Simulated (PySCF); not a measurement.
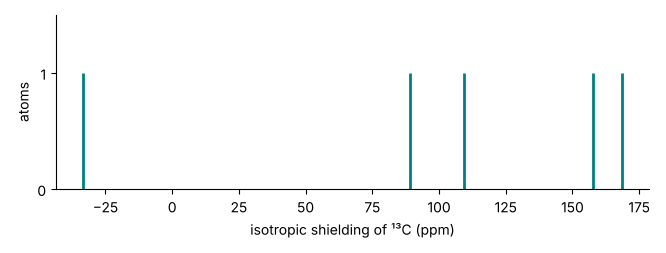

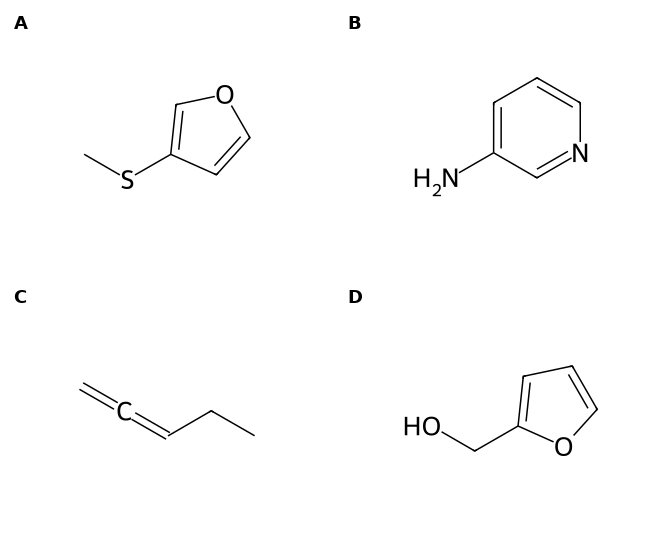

The sticks are computed shieldings of one of the molecules, for one fixed geometry (GFN2-xTB) with near-equal lines merged to their mean. Low shielding means a high chemical shift. Method: GIAO PBE0/pcSseg-1 NMR shielding, non-relativistic, gas phase (PySCF 2.14.0).

Which molecule gives this pattern?

C, `C=C=CCC`. Its 5 C atoms give lines at −33.5, 89.0, 109.4, 157.8, 168.6 ppm.

Timing: 4 timed runs behind this (PBE0/pcSseg-1 NMR shielding; inputs of 13 atoms) took 8.9 to 19 s of wall time each, on one thread of Intel Xeon at 2.3 GHz (where recorded). Some hosts were shared, so the times are rough.
